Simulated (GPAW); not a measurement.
**FeCoFe MgO3 FeCoFe 001: which magnetic order is lowest**

Aim: find out whether FeCoFe MgO3 FeCoFe 001 carries moments, and which collinear order costs least.

Method: PBE; plane waves with GPAW's PAW setups, scalar-relativistic, in GPAW 26.7.0.

## 1. The structure

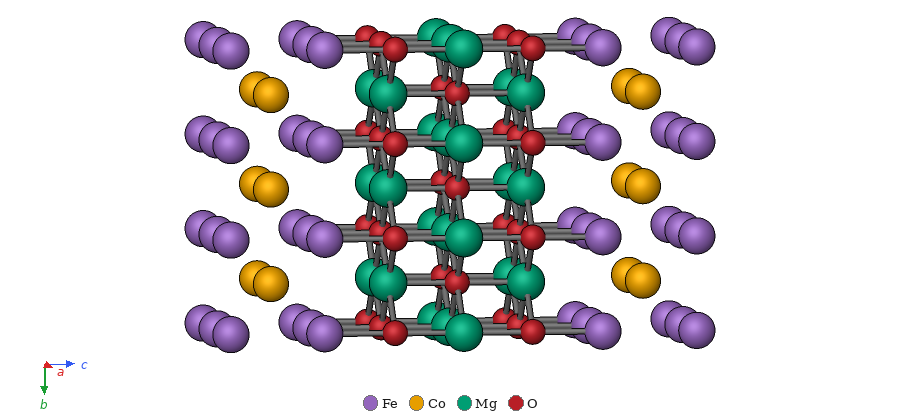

Start, viewed from the side, with the c axis across the page; iron purple, cobalt orange, magnesium teal, oxygen red. 2×3×1 cells are drawn. Some periodic images of atoms are drawn too.

The cell holds 12 atoms: 4 Fe, 2 Co, 3 Mg and 3 O. Cell: a = 2.866 Å, b = 2.866 Å, c = 26.258 Å, α = 90.0°, β = 90.0°, γ = 90.0°. metal(001) layers on top of O at 2.15 A, MgO layers 2.106 A apart, unrelaxed, 12 A of vacuum. Vacuum lies along c.

## 2. Order 1, typed as ferro ++++++

Parallel moments need no larger cell; this start tests for a ferromagnetic state only.

File order1.py:

```python
import json
import numpy as np
from ase import Atoms
from ase.parallel import paropen, parprint
from gpaw import GPAW

atoms = Atoms(['Fe', 'Co', 'Fe', 'Mg', 'O', 'Mg', 'O', 'Mg', 'O', 'Fe', 'Co', 'Fe'],
    cell=[[2.866, 0.0, 0.0],
         [0.0, 2.866, 0.0],
         [0.0, 0.0, 26.258318]],
    scaled_positions=[[0.0, 0.0, 0.228499],
         [0.5, 0.5, 0.283209],
         [0.0, 0.0, 0.337918],
         [0.5, 0.5, 0.419797],
         [0.0, 0.0, 0.419797],
         [0.0, 0.0, 0.5],
         [0.5, 0.5, 0.5],
         [0.5, 0.5, 0.580203],
         [0.0, 0.0, 0.580203],
         [0.0, 0.0, 0.662082],
         [0.5, 0.5, 0.716791],
         [0.0, 0.0, 0.771501]],
    pbc=True,
    magmoms=[2.6, 1.8, 2.6, 0.0, 0.0, 0.0, 0.0, 0.0, 0.0, 2.6, 1.8, 2.6])
atoms.calc = GPAW(mode={'name': 'pw', 'ecut': 600},
    xc='PBE',
    kpts={'size': (16, 16, 1), 'gamma': True},
    occupations={'name': 'fermi-dirac', 'width': 0.05},
    convergence={'density': 1e-05, 'energy': 1e-05},
    maxiter=200,
    mixer={'name': 'pulay', 'beta': 0.03, 'nmaxold': 8, 'weight': 100},
    symmetry={'tolerance': 1e-4},
    txt='order1.txt')
e = atoms.get_potential_energy(force_consistent=True)
res = {'free_energy': e, 'energy_sigma0': atoms.get_potential_energy(), 'fermi_energy': atoms.calc.get_fermi_level()}
res['moments'] = atoms.get_magnetic_moments().tolist()
res['total'] = atoms.get_magnetic_moment()
parprint('site moments (muB):', np.round(res['moments'], 3))
parprint(f"total moment: {res['total']:.3f} muB")
parprint(f'free energy: {e:.6f} eV')
atoms.calc.write('order1.gpw')
with paropen('results.json', 'w') as f:
    json.dump(res, f)
```

Started as:

```bash
$ OMP_NUM_THREADS=1 mpirun -n 4 gpaw python order1.py > order1.log
```

Output:

```text
site moments (muB): [ 2.984e+00  1.846e+00  2.811e+00 -7.000e-03  2.400e-02  3.000e-03
  2.000e-03 -7.000e-03  2.400e-02  2.811e+00  1.846e+00  2.984e+00]
total moment: 15.603 muB
free energy: -84.005656 eV

--- order1.txt ---
Input parameters:
  mode=PW(ecut=600),
  convergence={'density': 1e-05, 'energy': 1e-05},
  kpts=MonkhorstPack(size=(16, 16, 1), gamma=True),
  maxiter=200,
  mixer=Pulay(name='pulay', nmaxold=8, beta=0.03, weight=100, sigma=0.015, g_ss=None),
  occupations=Occupations(name='fermi-dirac', width=0.05),
  symmetry=Symmetry(tolerance=0.0001),
  xc=XC(name='PBE')

Diagonalizing LCAO Hamiltonian
Converting LCAO to pw mode
   .------.
  /|      |
 * |      |
 | |      |
 | |      |
 | |      |
 | |      |
 | |      |
 | |      |
 Fe|      |
 | |  Co  |
 | |      |
 | |      |
 Fe|      |
 | |  Mg  |
 O |      |
 | |      |
 | |  O   |
 Mg|      |
 | |      |
 | |  Mg  |
 O |      |
 | |      |
 Fe|      |
 | |  Co  |
 | |      |
 | |      |
 Fe|      |
 | |      |
 | |      |
 | |      |
 | |      |
 | .------.
 |/      /
 *------*

Atoms  # Å, Bohr magnetons
|    | symbol |        x |        y |         z |    initial magnetic moments |
|----|--------|----------|----------|-----------|-----------------------------|
|  0 |     Fe | 0.000000 | 0.000000 |  5.999999 | ( 0.0000,  0.0000,  2.6000) |
|  1 |     Co | 1.433000 | 1.433000 |  7.436592 | ( 0.0000,  0.0000,  1.8000) |
|  2 |     Fe | 0.000000 | 0.000000 |  8.873158 | ( 0.0000,  0.0000,  2.6000) |
|  3 |     Mg | 1.433000 | 1.433000 | 11.023163 | ( 0.0000,  0.0000,  0.0000) |
|  4 |      O | 0.000000 | 0.000000 | 11.023163 | ( 0.0000,  0.0000,  0.0000) |
|  5 |     Mg | 0.000000 | 0.000000 | 13.129159 | ( 0.0000,  0.0000,  0.0000) |
|  6 |      O | 1.433000 | 1.433000 | 13.129159 | ( 0.0000,  0.0000,  0.0000) |
|  7 |     Mg | 1.433000 | 1.433000 | 15.235155 | ( 0.0000,  0.0000,  0.0000) |
|  8 |      O | 0.000000 | 0.000000 | 15.235155 | ( 0.0000,  0.0000,  0.0000) |
|  9 |     Fe | 0.000000 | 0.000000 | 17.385160 | ( 0.0000,  0.0000,  2.6000) |
| 10 |     Co | 1.433000 | 1.433000 | 18.821726 | ( 0.0000,  0.0000,  1.8000) |
| 11 |     Fe | 0.000000 | 0.000000 | 20.258319 | ( 0.0000,  0.0000,  2.6000) |

Unit cell  # Å
| periodic |        x |        y |         z |   lengths |    angles |
|----------|----------|----------|-----------|-----------|-----------|
|      yes | 2.866000 | 0.000000 |  0.000000 |  2.866000 | 90.000000 |
|      yes | 0.000000 | 2.866000 |  0.000000 |  2.866000 | 90.000000 |
|      yes | 0.000000 | 0.000000 | 26.258318 | 26.258318 | 90.000000 |

Number of symmetries: 16

BZ-sampling:
  Number of BZ points: 256
  Number of IBZ points: 45

  Monkhorst-Pack size: [16, 16, 1]
  Monkhorst-Pack shift: [0.03125, 0.03125, 0.0]

K-points  # in reciprocal-cell coordinates
|     |                                coordinates |     weight |
|-----|--------------------------------------------|------------|
|   0 | (  0.00000000,   0.00000000,   0.00000000) | 0.00390625 |
|   1 | (  0.06250000,   0.00000000,   0.00000000) | 0.01562500 |
|   2 | (  0.06250000,   0.06250000,   0.00000000) | 0.01562500 |
|   3 | (  0.12500000,   0.00000000,   0.00000000) | 0.01562500 |
|   4 | (  0.12500000,   0.06250000,   0.00000000) | 0.03125000 |
|   5 | (  0.12500000,   0.12500000,   0.00000000) | 0.01562500 |
|   6 | (  0.18750000,   0.00000000,   0.00000000) | 0.01562500 |
|   7 | (  0.18750000,   0.06250000,   0.00000000) | 0.03125000 |
|   8 | (  0.18750000,   0.12500000,   0.00000000) | 0.03125000 |
|   9 | (  0.18750000,   0.18750000,   0.00000000) | 0.01562500 |
| ... |                                            |            |
|  44 | (  0.50000000,   0.50000000,   0.00000000) | 0.00390625 |

Plane wave coefficients: 7264
Cutoff: 600.0 eV

Spin-components: 2 (collinear spins)
Bands:           72
Projectors:      66
Spin-degeneracy: 1
Datatype:        complex128

Parallelization:
  kpt:    4
  domain: 1
  band:   1

Density:
  Valence electrons: 98.0
  Components: 2
  Grid points: [ 18  18 150]
  Charge: 0.0  # |e|

Potential:
  Grid points: [ 18  18 150]

species:
  Fe:
    name:    Iron
    Z:       26.0
    valence: 8
    core:    18
    charge:  0.0  # [|e|]
    compensation charges:
      type: gauss
      rc: 0.33  # [Å]
      lmax: 2
    cutoffs:
      filter: 2.06  # [Å]
      core: 2.67  # [Å]
    projectors
    | kind |    occ | energy [eV] | rcut [Å] |
    |------|--------|-------------|----------|
    |   4s |  2.000 |      -5.291 |    1.164 |
    |   4p |  0.000 |      -1.326 |    1.058 |
    |   3d |  6.000 |      -7.505 |    1.058 |
    |    s |        |      21.920 |    1.164 |
    |    p |        |      25.885 |    1.058 |
    |    d |        |      19.706 |    1.058 |

    Using partial waves for Fe as LCAO basis

  Co:
    name:    Cobalt
    Z:       27.0
    valence: 9
    core:    18
    charge:  0.0  # [|e|]
    compensation charges:
      type: gauss
      rc: 0.32  # [Å]
      lmax: 2
    cutoffs:
      filter: 1.87  # [Å]
      core: 2.55  # [Å]
    projectors
    | kind |    occ | energy [eV] | rcut [Å] |
    |------|--------|-------------|----------|
    |   4s |  2.000 |      -5.469 |    1.005 |
    |   4p |  0.000 |      -1.277 |    1.058 |
    |   3d |  7.000 |      -8.205 |    1.005 |
    |    s |        |      21.742 |    1.005 |
    |    p |        |      25.934 |    1.058 |
    |    d |        |      19.007 |    1.005 |

    Using partial waves for Co as LCAO basis

  Mg:
    name:    Magnesium
    Z:       12.0
    valence: 10
    core:    2
    charge:  0.0  # [|e|]
    compensation charges:
      type: gauss
      rc: 0.33  # [Å]
      lmax: 2
    cutoffs:
      filter: 1.86  # [Å]
      core: 0.54  # [Å]
    projectors
    | kind |    occ | energy [eV] | rcut [Å] |
    |------|--------|-------------|----------|
    |   2s |  2.000 |     -79.840 |    1.090 |
    |   3s |  2.000 |      -4.705 |    1.090 |
    |   2p |  6.000 |     -46.613 |    1.085 |
    |   3p |  0.000 |      -1.330 |    1.085 |
    |    d |        |       0.000 |    1.037 |

    Using partial waves for Mg as LCAO basis

  O:
    name:    Oxygen
    Z:       8.0
    valence: 6
    core:    2
    charge:  0.0  # [|e|]
    compensation charges:
      type: gauss
      rc: 0.21  # [Å]
      lmax: 2
    cutoffs:
      filter: 1.17  # [Å]
      core: 0.83  # [Å]
    projectors
    | kind |    occ | energy [eV] | rcut [Å] |
    |------|--------|-------------|----------|
    |   2s |  2.000 |     -23.961 |    0.688 |
    |   2p |  4.000 |      -9.029 |    0.598 |
    |    s |        |       3.251 |    0.688 |
    |    p |        |      18.182 |    0.598 |
    |    d |        |       0.000 |    0.619 |

    Using partial waves for O as LCAO basis

Reference energy: -236754.729781  # eV

eigensolver:
  PPCG
  Converge bands: occupied
  niter=2

density mixing:
  Pulay-Mixer
  Linear mixing parameters: 0.03
  Old densities: 8
  Fourier metric: weight=100, sigma=0.015

occupation numbers:
  Fermi-Dirac:
    width: 0.0500  # eV

poisson solver:
  ecut: 4800.0  # eV

xc functional:
  name: PBE with 2 nearest neighbor stencil

convergence criteria:
- Maximum integral of absolute [dens]ity change: 1e-05 electrons / valence electron
- Maximum [total energy] change in last 3 cyles: 1e-05 eV / valence electron
- Maximum integral of absolute [eigenst]ate change: 4e-08 eV^2 / valence electron
maximum number of iterations: 200

SCF iterations
|iter     |      energy | eigst |  dens |  magmom |
|---------|-------------|-------|-------|---------|
|iter:   1|       0s |  -89.165865 | +0.47 |       | +14.0245|
|iter:   2|      24s |  -87.769621 | -1.01 | -0.83 | +14.0473|
|iter:   3|      48s |  -87.108915 | -1.73 | -0.92 | +14.0631|
|iter:   4|      71s |  -86.195981 | -1.89 | -0.98 | +14.0997|
|iter:   5|      95s |  -83.621135 | -0.40 | -1.01 | +14.4111|
|iter:   6|     119s |  -83.681928 | -1.76 | -1.26 | +14.4108|
|iter:   7|     143s |  -83.634806 | -2.70 | -1.25 | +14.4398|
|iter:   8|     166s |  -83.696926 | -1.81 | -1.28 | +14.7026|
|iter:   9|     190s |  -83.749553 | -2.05 | -1.40 | +14.8170|
|iter:  10|     214s |  -83.852570 | -2.22 | -1.47 | +15.0734|
[... 26 iterations left out ...]
|iter:  37|     864s |  -83.974277c| -7.55c| -4.33 | +15.6038|
|iter:  38|     877s |  -83.974278c| -7.80c| -4.49 | +15.6037|
|iter:  39|     889s |  -83.974279c| -8.01c| -4.62 | +15.6036|
|iter:  40|     902s |  -83.974278c| -7.69c| -4.64 | +15.6034|
|iter:  41|     915s |  -83.974278c| -7.70c| -4.75 | +15.6033|
|iter:  42|     927s |  -83.974278c| -8.40c| -4.78 | +15.6032|
|iter:  43|     940s |  -83.974279c| -8.29c| -4.85 | +15.6032|
|iter:  44|     953s |  -83.974279c| -8.56c| -4.97 | +15.6032|
|iter:  45|     967s |  -83.974280c| -8.62c| -5.00 | +15.6032|
|iter:  46|     979s |  -83.974280c| -8.86c| -5.06c| +15.6032|

Converged in 46 steps
Energy contributions relative to reference atoms: (reference = -236754.729781)

Energy contributions:
  Kinetic:         100.683527
  Coulomb:         -82.227277
  Zero:              0.272782
  External:          0.000000
  Xc:             -102.671935
  Entropy:          -0.062753
  Spinorbit:         0.000000
  ----------------------------
  Free energy:     -84.005656
  Extrapolated:    -83.974280

dipole moment: (-48.020326, -48.020326, -0.000530)  # |e|*Ang

Total magnetic moment: (0.000000, 0.000000, 15.603202)

Local magnetic moments
|        x |        y |         z |
|----------|----------|-----------|
| 0.000000 | 0.000000 |  2.983567 |  # Fe   0
| 0.000000 | 0.000000 |  1.846031 |  # Co   1
| 0.000000 | 0.000000 |  2.811075 |  # Fe   2
| 0.000000 | 0.000000 | -0.006787 |  # Mg   3
| 0.000000 | 0.000000 |  0.023781 |  # O    4
| 0.000000 | 0.000000 |  0.003310 |  # Mg   5
| 0.000000 | 0.000000 |  0.002035 |  # O    6
| 0.000000 | 0.000000 | -0.006787 |  # Mg   7
| 0.000000 | 0.000000 |  0.023781 |  # O    8
| 0.000000 | 0.000000 |  2.811075 |  # Fe   9
| 0.000000 | 0.000000 |  1.846031 |  # Co  10
| 0.000000 | 0.000000 |  2.983567 |  # Fe  11

Fermi level: 4.038
Eigenvalues  # (at kpt = [0.000, 0.000, 0.000])
| band index |      eig [eV] | occ [0-1] |      eig [eV] | occ [0-1] |
|------------|---------------|-----------|---------------|-----------|
|          0 |       -71.885 |     1.000 |       -71.883 |     1.000 |
|        ... |               |           |               |           |
|         41 |         1.582 |     1.000 |         4.180 |     0.055 |
|         42 |         1.589 |     1.000 |         4.246 |     0.015 |
|         43 |         1.589 |     1.000 |         4.246 |     0.015 |
|         44 |         1.640 |     1.000 |         4.293 |     0.006 |
|         45 |         1.640 |     1.000 |         4.293 |     0.006 |
|         46 |         1.733 |     1.000 |         4.295 |     0.006 |
|         47 |         1.735 |     1.000 |         4.295 |     0.006 |
|         48 |         2.028 |     1.000 |         5.111 |     0.000 |
|         49 |         2.028 |     1.000 |         5.111 |     0.000 |
|         50 |         2.609 |     1.000 |         5.184 |     0.000 |
|         51 |         2.609 |     1.000 |         5.189 |     0.000 |
|         52 |         2.612 |     1.000 |         5.189 |     0.000 |
|         53 |         2.612 |     1.000 |         5.190 |     0.000 |
|         54 |         2.698 |     1.000 |         5.191 |     0.000 |
|         55 |         2.791 |     1.000 |         5.191 |     0.000 |
|         56 |         2.791 |     1.000 |         5.244 |     0.000 |
|        ... |               |           |               |           |
|         71 |        14.305 |     0.000 |        14.738 |     0.000 |

No gap
No difference between direct/indirect transitions
```

It took 17 min on 4 MPI ranks of Intel Xeon Platinum 8259CL at 2.50GHz (Skylake/Cascade Lake), shared host; peak memory 2 GiB.

Spin moment in the augmentation sphere by atom:

| atom | spin moment in the augmentation sphere (μB) |
| --- | --- |
| Fe1 | 2.98 |
| Co2 | 1.85 |
| Fe3 | 2.81 |
| Mg4 | -0.01 |
| O5 | 0.02 |
| Mg6 | 0.00 |
| O7 | 0.00 |
| Mg8 | -0.01 |
| O9 | 0.02 |
| Fe10 | 2.81 |
| Co11 | 1.85 |
| Fe12 | 2.98 |

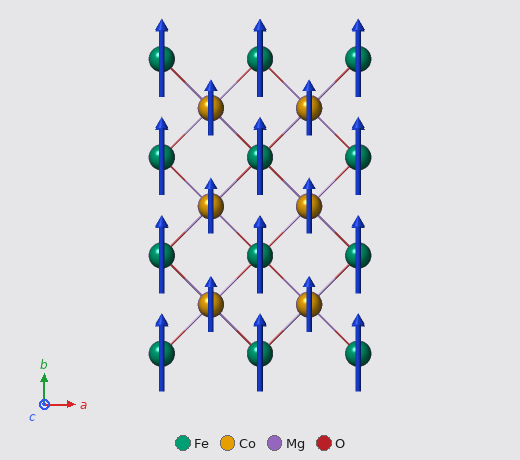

Spin moment in the augmentation sphere as arrows, the longest 2.98 μB. Up and down stand for the sign. Arrows give size and sign along the axis of quantisation, drawn up and down the page. O lies hidden behind other atoms in this view. 2×3×1 cells are drawn. Some periodic images of atoms are drawn too.

Read from the output:

* magnetization: 15.60 μB
* final state: ferromagnetic

After 46 cycles the largest moment stands at 2.98 μB.

(Part 1 of 2 ends here.)

[Logs and program files are shortened in this print: banners, set-up blocks, solver, clock and traceback lines can be left out without a mark of their own.]

[Logs are printed without paths, hosts, clocks, repeated set-up lines and the standing remarks that a program may print on its own settings, such as how far it seeks lower states.]

[Hosts, paths, dates, database ids (printed as entryN), source tags and the programs' standing remarks are cut or masked in the printed files.]

[Where a cell is said to come from a database of computed structures, the database is the Materials Project.]
